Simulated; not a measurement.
Po¹⁹⁺ (Z = 84, 65 electrons) in the configuration [Kr] 4d10 4f14 5s2 5p3 (high spin). Computed with the in-house radial solver: non-relativistic Kohn-Sham, TPSS, spin-polarised, spherical densities, point nucleus.

Wanted: the radial spin density.

The curve integrates to 3 unpaired electrons, held by 5p (+3). Its largest value, 5.43 electrons/bohr, lies near r = 0.82 bohr. Regions of the opposite sign hold 0.0024 electrons in all, from the polarisation of filled shells. At the nucleus the spin density is −2.21 bohr⁻³.

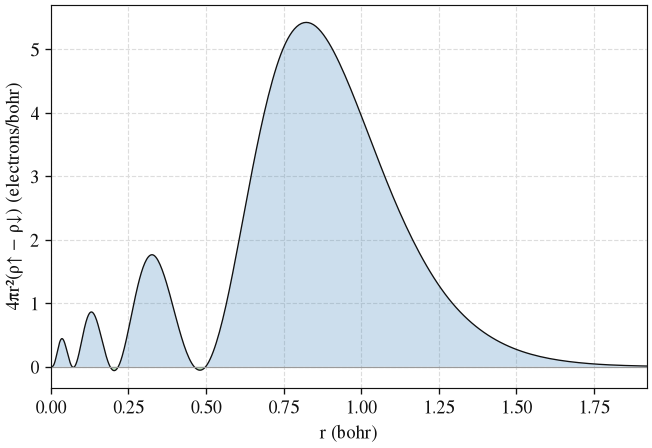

The run behind this took 0.2 s of wall time on one thread (processor not recorded).
